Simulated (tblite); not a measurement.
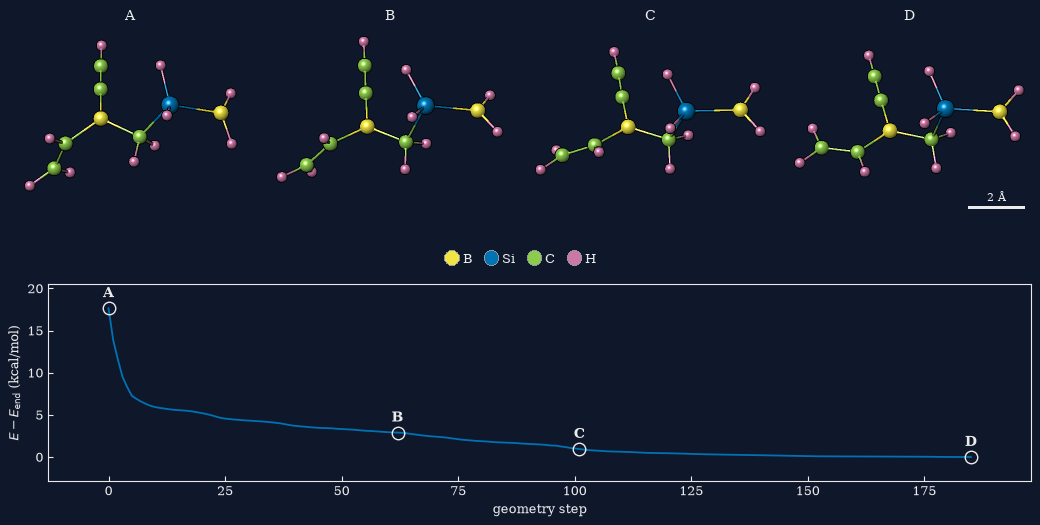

Frames of a relaxation of C5H10B2Si, marked on the history of the run. Style: ball-and-stick. Shown from a free direction.

Computed with GFN2-xTB geometry optimisation, gas phase in tblite 0.8.0. 

> Describe the path.

The largest move after the best rigid fit is that of an H atom, 2.18 Å. Largest moves by element: H 2.18 Å, C 1.02 Å, B 0.79 Å, Si 0.23 Å. Some distances before and after: C–Si 1.836 → 1.941 Å, B–C 1.594 → 1.556 Å, C–H 1.113 → 1.086 Å, C–C 1.307 → 1.331 Å. Among the angles between lasting bonds that change: B–Si–H 108.6° → 116.7°, B–Si–H 109.6° → 117.3°, H–Si–H 110.2° → 103.5°. Among other motions, groups turn about C–Si by about 25°. The energy falls by 17.7 kcal/mol in 185 geometry steps. The run took 2.5 s on 1 thread of Arm Neoverse N1 (shared host). From step 0 to 62: an H atom moves most (0.76 Å), energy −14.8 kcal/mol. From step 62 to 101: an H atom moves most (0.95 Å), energy −1.95 kcal/mol. From step 101 to 185: H atoms move most (0.85 Å), energy −0.95 kcal/mol.

| step | E − E(0), kcal/mol |
| --- | --- |
| 0 | 0.00 |
| 1 | -3.78 |
| 2 | -6.09 |
| 3 | -8.15 |
| 4 | -9.36 |
| 5 | -10.39 |
| 6 | -10.77 |
| 7 | -11.08 |
| 8 | -11.35 |
| 9 | -11.58 |
| 10 | -11.73 |
| 19 | -12.34 |
| 28 | -13.26 |
| 38 | -13.78 |
| 47 | -14.23 |
| 56 | -14.56 |
| 65 | -14.92 |
| 74 | -15.47 |
| 84 | -15.93 |
| 93 | -16.18 |
| 102 | -16.78 |
| 111 | -17.05 |
| 121 | -17.22 |
| 130 | -17.35 |
| 139 | -17.44 |
| 148 | -17.53 |
| 157 | -17.59 |
| 167 | -17.60 |
| 176 | -17.63 |
| 185 | -17.66 |
